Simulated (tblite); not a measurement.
**Geometry relaxation, with input and output: C₆H₁₂Ge (charge +1)**

C₆H₁₂Ge, charge +1, multiplicity 2, SMILES C[C]=[C+][Ge]([CH3])([CH3])[CH3], computed with GFN2-xTB geometry optimisation, gas phase (tblite 0.8.0).

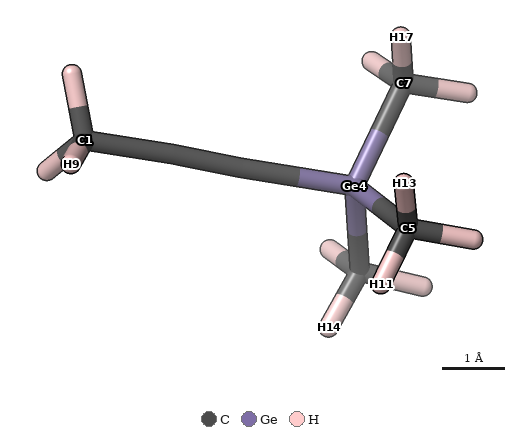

*The structure as given in the input (stick view, seen at a tilt; atoms are numbered from 1 in the order of the input). Sticks mark near contacts.*

Bond lengths as drawn: C–C 1.18 to 1.47 Å, C–Ge 1.93 to 2.00 Å and C–H 1.07 to 1.11 Å.

**Input**
```
{"job": {"kind": "relax", "xc": "GFN2-xTB", "basis": "xTB"}, "charge": 1, "multiplicity": 2}
C      3.727900     0.194600    -0.273600
C      2.258400     0.136900    -0.188900
C      1.086000     0.059900    -0.075100
Ge    -0.835800    -0.024800     0.035100
C     -1.471500    -1.348500    -1.285500
C     -1.308300    -0.654700     1.874500
C     -1.583500     1.772100    -0.288500
H      4.021500     1.179700    -0.661000
H      4.087400    -0.588800    -0.933800
H      4.152300     0.066100     0.720900
H     -1.052500    -2.332000    -1.117700
H     -2.559500    -1.435800    -1.264800
H     -1.191100    -1.035100    -2.281400
H     -0.833900    -1.618000     2.084900
H     -0.959800     0.072400     2.631400
H     -2.380600    -0.755200     2.005700
H     -1.332200     2.120100    -1.272500
H     -1.195700     2.471300     0.435600
H     -2.668400     1.756700    -0.175300
```

The first line tells a small driver script what to run in tblite; the rest is the geometry in Å.

Run on 1 CPU thread, shared host.

Launch command:
```bash
OMP_NUM_THREADS=1 python <driver script> task.json out
```

**The program's output**
```
step      E/eV     max force
  0    -553.00523    5.990
  1    -552.65269    9.247
  2    -553.16564    1.452
  3    -553.18381    0.548
  4    -553.19007    0.268
  5    -553.19642    0.096
  6    -553.19686    0.069
  7    -553.19757    0.059
  8    -553.19790    0.057
  9    -553.19836    0.053
 10    -553.19863    0.055
 11    -553.19885    0.044
 12    -553.19897    0.021
 13    -553.19903    0.021
 14    -553.19907    0.015
 15    -553.19909    0.015
 16    -553.19911    0.009
```

**Trajectory as extended XYZ (Å, eV, eV/Å), 12 of the 17 frames kept, from step=0 to step=16**
```
19
Properties=species:S:1:pos:R:3:forces:R:3 step=0 energy=-553.00523
C     3.7279    0.1946   -0.2736   -1.5800   0.3210   0.0140
C     2.2584    0.1369   -0.1889    5.9710   0.2570  -0.4060
C     1.0860    0.0599   -0.0751   -4.7180  -0.2420   0.3650
Ge   -0.8358   -0.0248    0.0351    0.4370  -0.1240   0.1800
C    -1.4715   -1.3485   -1.2855   -0.4540  -0.3770  -0.3670
C    -1.3083   -0.6547    1.8745    0.1820   0.0640   0.9610
C    -1.5835    1.7721   -0.2885   -0.4860   0.2250   0.2660
H     4.0215    1.1797   -0.6610   -0.0360  -0.2420   0.0630
H     4.0874   -0.5888   -0.9338    0.0390  -0.0600  -0.0560
H     4.1523    0.0661    0.7209    0.0080  -0.0280   0.0240
H    -1.0525   -2.3320   -1.1177    0.1500  -0.1130   0.1880
H    -2.5595   -1.4358   -1.2648    0.0860   0.1180   0.1760
H    -1.1911   -1.0351   -2.2814    0.1550   0.1950  -0.1980
H    -0.8339   -1.6180    2.0849   -0.0420   0.1760  -0.1950
H    -0.9598    0.0724    2.6314   -0.0250  -0.2330  -0.4820
H    -2.3806   -0.7552    2.0057   -0.0950  -0.0080  -0.2560
H    -1.3322    2.1201   -1.2725    0.1270   0.0520  -0.4480
H    -1.1957    2.4713    0.4356    0.2160   0.1690   0.2360
H    -2.6684    1.7567   -0.1753    0.0640  -0.1500  -0.0670
19
Properties=species:S:1:pos:R:3:forces:R:3 step=1 energy=-552.65269
C     3.7054    0.1991   -0.2734    1.8380   0.0980  -0.1220
C     2.3437    0.1406   -0.1947   -9.1860  -0.5960   0.8760
C     1.0186    0.0564   -0.0699    8.0430   0.5260  -0.7680
Ge   -0.8295   -0.0266    0.0377   -0.9950  -0.1850   0.2410
C    -1.4780   -1.3538   -1.2908   -0.0290  -0.1940  -0.2700
C    -1.3057   -0.6538    1.8882    0.0020  -0.0580   0.3340
C    -1.5904    1.7753   -0.2847    0.0090   0.2280  -0.0140
H     4.0210    1.1763   -0.6601    0.0850  -0.0690  -0.0020
H     4.0879   -0.5897   -0.9346    0.0540   0.0900   0.0510
H     4.1525    0.0657    0.7213    0.0340   0.0030  -0.0880
H    -1.0504   -2.3336   -1.1150    0.0830  -0.0780   0.1300
H    -2.5583   -1.4341   -1.2623   -0.1070   0.0810   0.1470
H    -1.1889   -1.0323   -2.2842    0.0780   0.1100  -0.1240
H    -0.8345   -1.6155    2.0821    0.0050   0.0490  -0.0800
H    -0.9602    0.0691    2.6245    0.0890   0.0240  -0.0980
H    -2.3820   -0.7553    2.0021   -0.0030   0.0080  -0.2170
H    -1.3304    2.1208   -1.2789    0.0090  -0.0280  -0.1100
H    -1.1926    2.4737    0.4390    0.1220   0.1170   0.1490
H    -2.6675    1.7546   -0.1763   -0.1330  -0.1260  -0.0330
19
Properties=species:S:1:pos:R:3:forces:R:3 step=3 energy=-553.18381
C     3.7083    0.1998   -0.2737   -0.0710   0.0030   0.0100
C     2.2871    0.1358   -0.1875    0.5470  -0.0200   0.0320
C     1.0752    0.0608   -0.0763   -0.5210   0.0050  -0.0090
Ge   -0.8340   -0.0295    0.0415    0.1380  -0.0830   0.1020
C    -1.4796   -1.3584   -1.2965   -0.0470  -0.1370  -0.1790
C    -1.3066   -0.6553    1.8956   -0.0390  -0.0460   0.1730
C    -1.5914    1.7805   -0.2846   -0.0350   0.1770   0.0110
H     4.0217    1.1749   -0.6602   -0.0300  -0.0810   0.0080
H     4.0881   -0.5880   -0.9336   -0.0540   0.0910   0.0600
H     4.1523    0.0657    0.7197   -0.0600   0.0020  -0.0950
H    -1.0484   -2.3354   -1.1122    0.0720  -0.0700   0.1010
H    -2.5606   -1.4325   -1.2593   -0.0910   0.0540   0.1070
H    -1.1870   -1.0297   -2.2870    0.0700   0.0900  -0.1040
H    -0.8340   -1.6149    2.0803    0.0420  -0.0290  -0.0450
H    -0.9579    0.0702    2.6226    0.1080   0.0850  -0.0120
H    -2.3824   -0.7552    1.9977   -0.0580  -0.0010  -0.1550
H    -1.3299    2.1201   -1.2815    0.0150  -0.0340  -0.0760
H    -1.1898    2.4761    0.4422    0.0930   0.0820   0.1020
H    -2.6702    1.7520   -0.1770   -0.0800  -0.0890  -0.0300
19
Properties=species:S:1:pos:R:3:forces:R:3 step=4 energy=-553.19007
C     3.7073    0.1999   -0.2736   -0.0200   0.0060   0.0110
C     2.2887    0.1350   -0.1863    0.2320  -0.0290   0.0460
C     1.0742    0.0614   -0.0771   -0.2670   0.0150  -0.0240
Ge   -0.8326   -0.0310    0.0433    0.0790  -0.0630   0.0750
C    -1.4805   -1.3608   -1.2996   -0.0290  -0.0900  -0.1260
C    -1.3072   -0.6561    1.8989   -0.0170  -0.0220   0.0970
C    -1.5920    1.7836   -0.2845   -0.0240   0.1260   0.0170
H     4.0214    1.1736   -0.6601   -0.0250  -0.0470  -0.0040
H     4.0873   -0.5866   -0.9327   -0.0400   0.0570   0.0310
H     4.1514    0.0657    0.7182   -0.0390  -0.0020  -0.0520
H    -1.0471   -2.3365   -1.1104    0.0540  -0.0530   0.0760
H    -2.5621   -1.4316   -1.2574   -0.0620   0.0430   0.0860
H    -1.1858   -1.0281   -2.2887    0.0520   0.0640  -0.0860
H    -0.8334   -1.6152    2.0794    0.0390  -0.0420  -0.0220
H    -0.9562    0.0714    2.6222    0.0930   0.0750   0.0080
H    -2.3833   -0.7552    1.9950   -0.0600  -0.0020  -0.1280
H    -1.3296    2.1195   -1.2828    0.0090  -0.0290  -0.0500
H    -1.1882    2.4775    0.4440    0.0690   0.0650   0.0720
H    -2.6716    1.7505   -0.1775   -0.0450  -0.0720  -0.0280
19
Properties=species:S:1:pos:R:3:forces:R:3 step=6 energy=-553.19686
C     3.7053    0.2004   -0.2728    0.0010  -0.0010   0.0140
C     2.2895    0.1321   -0.1818   -0.0610  -0.0150   0.0290
C     1.0720    0.0634   -0.0802   -0.0040   0.0130  -0.0220
Ge   -0.8295   -0.0354    0.0486   -0.0380  -0.0050   0.0000
C    -1.4825   -1.3670   -1.3083    0.0160   0.0170   0.0010
C    -1.3082   -0.6576    1.9062    0.0230   0.0110  -0.0260
C    -1.5935    1.7920   -0.2833    0.0170  -0.0090   0.0180
H     4.0200    1.1710   -0.6607   -0.0230   0.0210  -0.0230
H     4.0851   -0.5833   -0.9311   -0.0150  -0.0120  -0.0250
H     4.1494    0.0655    0.7155    0.0090  -0.0080   0.0370
H    -1.0435   -2.3399   -1.1053   -0.0010   0.0110   0.0060
H    -2.5659   -1.4285   -1.2515    0.0210   0.0150   0.0230
H    -1.1823   -1.0239   -2.2945   -0.0020  -0.0140  -0.0160
H    -0.8310   -1.6175    2.0779    0.0020  -0.0120   0.0260
H    -0.9501    0.0759    2.6221    0.0250   0.0020   0.0110
H    -2.3868   -0.7553    1.9860    0.0030   0.0040  -0.0540
H    -1.3290    2.1175   -1.2861   -0.0040  -0.0160   0.0190
H    -1.1835    2.4821    0.4489    0.0020   0.0180  -0.0060
H    -2.6745    1.7456   -0.1794    0.0260  -0.0220  -0.0120
19
Properties=species:S:1:pos:R:3:forces:R:3 step=7 energy=-553.19757
C     3.7050    0.2004   -0.2720   -0.0260  -0.0060   0.0120
C     2.2878    0.1309   -0.1797    0.0090  -0.0020   0.0120
C     1.0700    0.0643   -0.0817   -0.0060   0.0070  -0.0130
Ge   -0.8308   -0.0363    0.0494   -0.0190   0.0070  -0.0130
C    -1.4820   -1.3671   -1.3096    0.0160   0.0230   0.0130
C    -1.3071   -0.6572    1.9059    0.0150  -0.0060   0.0040
C    -1.5929    1.7929   -0.2822    0.0190  -0.0250   0.0120
H     4.0186    1.1717   -0.6620   -0.0330  -0.0100  -0.0030
H     4.0840   -0.5834   -0.9322   -0.0240   0.0090   0.0000
H     4.1495    0.0651    0.7170    0.0010   0.0000   0.0030
H    -1.0430   -2.3399   -1.1042   -0.0050   0.0220  -0.0040
H    -2.5654   -1.4273   -1.2494    0.0250   0.0090   0.0080
H    -1.1818   -1.0239   -2.2962   -0.0100  -0.0230  -0.0010
H    -0.8304   -1.6186    2.0790   -0.0170   0.0250   0.0200
H    -0.9478    0.0768    2.6228   -0.0030  -0.0300  -0.0150
H    -2.3873   -0.7551    1.9819    0.0460   0.0120  -0.0350
H    -1.3292    2.1163   -1.2856    0.0040  -0.0090   0.0120
H    -1.1827    2.4837    0.4494   -0.0060   0.0100  -0.0100
H    -2.6736    1.7437   -0.1803    0.0150  -0.0100   0.0000
19
Properties=species:S:1:pos:R:3:forces:R:3 step=9 energy=-553.19836
C     3.7033    0.2001   -0.2703   -0.0290  -0.0070   0.0050
C     2.2858    0.1295   -0.1766    0.0340   0.0070  -0.0010
C     1.0674    0.0657   -0.0842   -0.0010   0.0010  -0.0010
Ge   -0.8333   -0.0367    0.0493    0.0400   0.0110  -0.0140
C    -1.4803   -1.3654   -1.3099    0.0040   0.0110   0.0110
C    -1.3047   -0.6569    1.9051    0.0090  -0.0100   0.0040
C    -1.5909    1.7920   -0.2802    0.0020  -0.0100  -0.0020
H     4.0146    1.1718   -0.6636   -0.0370  -0.0330   0.0200
H     4.0810   -0.5830   -0.9334   -0.0280   0.0210   0.0230
H     4.1498    0.0646    0.7189   -0.0090   0.0070  -0.0330
H    -1.0428   -2.3383   -1.1033    0.0030   0.0130  -0.0040
H    -2.5632   -1.4253   -1.2465    0.0050   0.0050  -0.0040
H    -1.1821   -1.0257   -2.2982   -0.0090  -0.0170   0.0020
H    -0.8308   -1.6186    2.0818   -0.0080   0.0110   0.0100
H    -0.9454    0.0759    2.6228   -0.0130  -0.0200  -0.0130
H    -2.3850   -0.7541    1.9749    0.0310   0.0150  -0.0100
H    -1.3290    2.1144   -1.2841    0.0170  -0.0050  -0.0030
H    -1.1823    2.4860    0.4491   -0.0080  -0.0010  -0.0040
H    -2.6714    1.7409   -0.1813   -0.0040  -0.0010   0.0140
19
Properties=species:S:1:pos:R:3:forces:R:3 step=10 energy=-553.19863
C     3.7022    0.1998   -0.2695   -0.0190  -0.0050   0.0010
C     2.2853    0.1291   -0.1754    0.0170   0.0070  -0.0020
C     1.0667    0.0663   -0.0852    0.0020   0.0000   0.0040
Ge   -0.8335   -0.0365    0.0489    0.0530   0.0090  -0.0090
C    -1.4795   -1.3644   -1.3097   -0.0020   0.0040   0.0060
C    -1.3036   -0.6570    1.9047    0.0100  -0.0050  -0.0080
C    -1.5901    1.7913   -0.2795   -0.0060   0.0020  -0.0070
H     4.0123    1.1712   -0.6638   -0.0300  -0.0210   0.0210
H     4.0792   -0.5825   -0.9334   -0.0220   0.0090   0.0190
H     4.1497    0.0645    0.7190   -0.0060   0.0070  -0.0280
H    -1.0427   -2.3374   -1.1031    0.0080   0.0060   0.0000
H    -2.5621   -1.4244   -1.2456   -0.0050   0.0040  -0.0060
H    -1.1824   -1.0268   -2.2989   -0.0060  -0.0100   0.0000
H    -0.8311   -1.6183    2.0832    0.0030  -0.0080   0.0060
H    -0.9447    0.0751    2.6225   -0.0090  -0.0030  -0.0020
H    -2.3834   -0.7533    1.9721    0.0080   0.0130  -0.0020
H    -1.3286    2.1135   -1.2834    0.0190  -0.0050  -0.0070
H    -1.1824    2.4869    0.4488   -0.0070  -0.0040  -0.0010
H    -2.6706    1.7399   -0.1814   -0.0070   0.0010   0.0160
19
Properties=species:S:1:pos:R:3:forces:R:3 step=12 energy=-553.19897
C     3.7001    0.1992   -0.2686    0.0040  -0.0010  -0.0030
C     2.2849    0.1289   -0.1741   -0.0110   0.0020   0.0010
C     1.0664    0.0670   -0.0862    0.0040  -0.0010   0.0070
Ge   -0.8312   -0.0360    0.0480    0.0210   0.0000   0.0010
C    -1.4787   -1.3631   -1.3092   -0.0060  -0.0040  -0.0030
C    -1.3017   -0.6573    1.9037    0.0080   0.0010  -0.0140
C    -1.5895    1.7908   -0.2791   -0.0080   0.0100  -0.0080
H     4.0082    1.1699   -0.6631   -0.0120   0.0160   0.0060
H     4.0762   -0.5818   -0.9327   -0.0060  -0.0190  -0.0030
H     4.1494    0.0648    0.7180    0.0050   0.0020   0.0040
H    -1.0421   -2.3361   -1.1029    0.0090  -0.0010   0.0050
H    -2.5612   -1.4232   -1.2448   -0.0090   0.0040  -0.0020
H    -1.1831   -1.0285   -2.2997   -0.0020   0.0000  -0.0030
H    -0.8312   -1.6186    2.0849    0.0100  -0.0190  -0.0010
H    -0.9444    0.0741    2.6222    0.0000   0.0120   0.0060
H    -2.3814   -0.7518    1.9688   -0.0110   0.0080   0.0000
H    -1.3271    2.1122   -1.2831    0.0120  -0.0040  -0.0060
H    -1.1828    2.4876    0.4485   -0.0040  -0.0060   0.0020
H    -2.6700    1.7388   -0.1806   -0.0040   0.0000   0.0110
19
Properties=species:S:1:pos:R:3:forces:R:3 step=13 energy=-553.19903
C     3.6997    0.1990   -0.2685    0.0090   0.0000  -0.0030
C     2.2848    0.1290   -0.1739   -0.0070   0.0000   0.0020
C     1.0665    0.0671   -0.0862    0.0030   0.0000   0.0060
Ge   -0.8300   -0.0359    0.0479   -0.0030  -0.0020   0.0020
C    -1.4787   -1.3630   -1.3092   -0.0040  -0.0040  -0.0030
C    -1.3012   -0.6574    1.9033    0.0040  -0.0010  -0.0050
C    -1.5896    1.7909   -0.2793   -0.0040   0.0050  -0.0050
H     4.0070    1.1699   -0.6627   -0.0070   0.0200   0.0010
H     4.0754   -0.5820   -0.9326   -0.0030  -0.0200  -0.0070
H     4.1495    0.0650    0.7178    0.0060   0.0000   0.0100
H    -1.0418   -2.3359   -1.1027    0.0060   0.0000   0.0050
H    -2.5613   -1.4229   -1.2447   -0.0050   0.0040   0.0000
H    -1.1833   -1.0288   -2.2999   -0.0020   0.0010  -0.0020
H    -0.8310   -1.6191    2.0852    0.0060  -0.0090  -0.0040
H    -0.9445    0.0742    2.6222    0.0000   0.0060   0.0010
H    -2.3812   -0.7513    1.9682   -0.0030   0.0060  -0.0020
H    -1.3264    2.1119   -1.2833    0.0080  -0.0020  -0.0040
H    -1.1830    2.4876    0.4485   -0.0020  -0.0050   0.0020
H    -2.6701    1.7386   -0.1801   -0.0020   0.0000   0.0060
19
Properties=species:S:1:pos:R:3:forces:R:3 step=15 energy=-553.19909
C     3.6998    0.1989   -0.2686    0.0050   0.0010  -0.0010
C     2.2847    0.1290   -0.1736    0.0070  -0.0010   0.0030
C     1.0665    0.0672   -0.0858    0.0020   0.0000   0.0050
Ge   -0.8294   -0.0358    0.0478   -0.0150  -0.0010   0.0000
C    -1.4789   -1.3631   -1.3094   -0.0010   0.0000  -0.0010
C    -1.3006   -0.6576    1.9029    0.0000  -0.0020   0.0060
C    -1.5898    1.7912   -0.2796    0.0010  -0.0040   0.0000
H     4.0057    1.1707   -0.6623   -0.0030   0.0060   0.0010
H     4.0745   -0.5830   -0.9327   -0.0030  -0.0050   0.0000
H     4.1498    0.0651    0.7180    0.0040   0.0000   0.0010
H    -1.0412   -2.3356   -1.1023    0.0010   0.0030   0.0030
H    -2.5616   -1.4224   -1.2446    0.0000   0.0010   0.0000
H    -1.1836   -1.0290   -2.3002   -0.0020   0.0000  -0.0010
H    -0.8306   -1.6198    2.0852   -0.0020   0.0050  -0.0060
H    -0.9445    0.0745    2.6221    0.0000  -0.0030  -0.0050
H    -2.3810   -0.7506    1.9675    0.0070   0.0030  -0.0020
H    -1.3256    2.1115   -1.2836    0.0010  -0.0010  -0.0010
H    -1.1833    2.4874    0.4487   -0.0010  -0.0030   0.0010
H    -2.6702    1.7384   -0.1794    0.0000   0.0010   0.0000
19
Properties=species:S:1:pos:R:3:forces:R:3 step=16 energy=-553.19911
C     3.7000    0.1989   -0.2686    0.0010   0.0010   0.0000
C     2.2848    0.1290   -0.1734    0.0060  -0.0010   0.0030
C     1.0666    0.0672   -0.0856    0.0010   0.0000   0.0050
Ge   -0.8296   -0.0359    0.0478   -0.0090  -0.0010  -0.0010
C    -1.4790   -1.3631   -1.3095   -0.0010   0.0010   0.0000
C    -1.3004   -0.6576    1.9029   -0.0010  -0.0010   0.0040
C    -1.5899    1.7912   -0.2797    0.0010  -0.0040   0.0010
H     4.0053    1.1711   -0.6622   -0.0020  -0.0010   0.0010
H     4.0742   -0.5834   -0.9328   -0.0020   0.0020   0.0020
H     4.1499    0.0651    0.7181    0.0030   0.0010  -0.0040
H    -1.0410   -2.3355   -1.1021   -0.0010   0.0030   0.0020
H    -2.5617   -1.4223   -1.2446    0.0000  -0.0010   0.0000
H    -1.1837   -1.0291   -2.3003   -0.0020   0.0000   0.0000
H    -0.8305   -1.6199    2.0851   -0.0020   0.0040  -0.0050
H    -0.9444    0.0745    2.6220    0.0020  -0.0030  -0.0040
H    -2.3808   -0.7503    1.9673    0.0050   0.0010  -0.0010
H    -1.3253    2.1114   -1.2837   -0.0010   0.0000   0.0000
H    -1.1834    2.4873    0.4487    0.0000  -0.0020   0.0000
H    -2.6703    1.7384   -0.1793    0.0000   0.0020  -0.0020
```

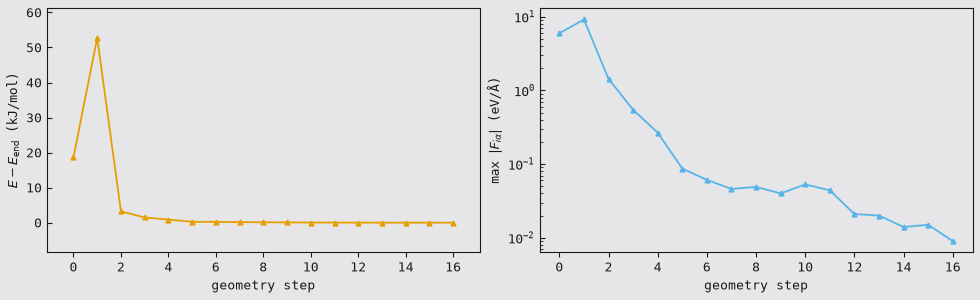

*Progress of the relaxation, step by step (steps are counted from 0).*

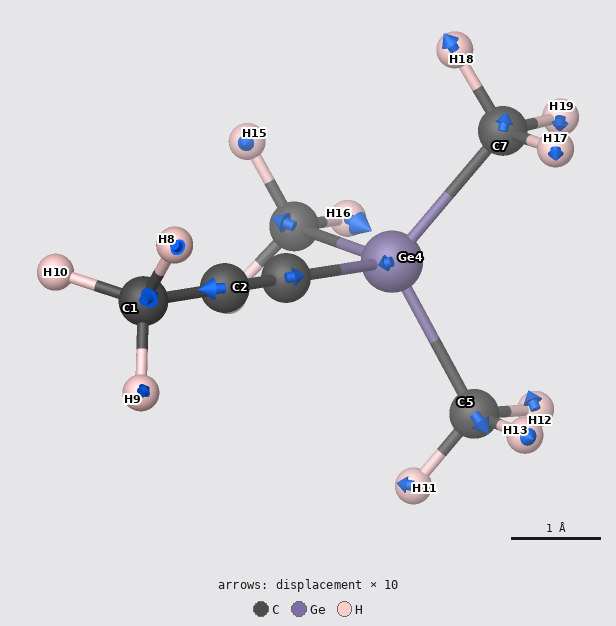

*The starting structure with the displacements as blue arrows, magnified 10 times (ball-and-stick view, seen at a tilt). The two geometries are laid on each other by the best rigid fit.*

H16 moves most after the best rigid fit: 0.039 Å. By element the largest moves are H 0.039 Å, C 0.032 Å, Ge 0.018 Å. Distances before and after: C1–C2 1.473 → 1.420 Å, C2–C3 1.180 → 1.223 Å, Ge4–C5 1.975 → 2.006 Å, C3–Ge4 1.927 → 1.904 Å. Among the angles that change: Ge4–C6–H16 111.9° → 108.3°, H15–C6–H16 106.8° → 110.1°, Ge4–C5–H11 112.4° → 109.4°. After 16 geometry steps the energy has fallen by 18.7 kJ/mol. Largest force component: 6 eV/Å at the start, 0.009 eV/Å at the end. (Atoms are counted from 1 in the order of the input.)

**Summary**

- outcome: converged
- total energy: −553.1991 eV
- peak memory: 0.19 GiB

Cost: the GFN2-xTB geometry optimisation behind this (19 atoms in its input) took 0.24 s on one thread of Arm Neoverse N1. The machine was shared with other jobs.
